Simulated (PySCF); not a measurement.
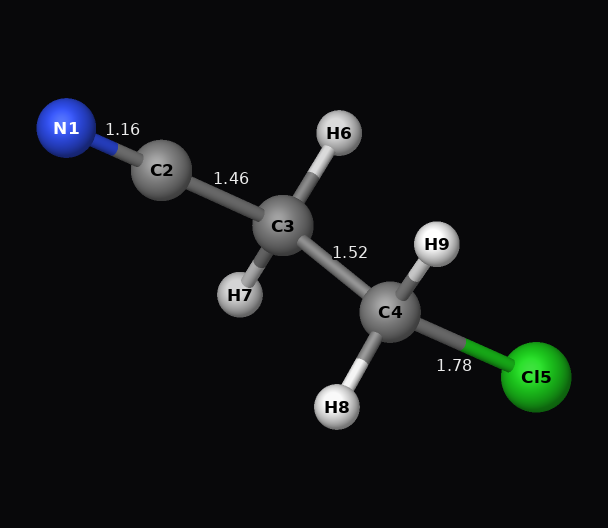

Bond lengths are marked in Å; every bond is drawn as one stick. The computed structure is the end point of a PBE0-D3(BJ)/def2-SVP optimisation. No frequency run is at hand to confirm it as a minimum.

**Assign a bond order to each marked bond.**

N1–C2 triple; C2–C3 single; C3–C4 single; C4–Cl5 single.

**Write the SMILES.**

N#CCCCl

The PBE0-D3(BJ)/def2-SVP geometry optimisation behind this (9 atoms in its input) needed 12 s of wall time on one thread (processor not recorded).
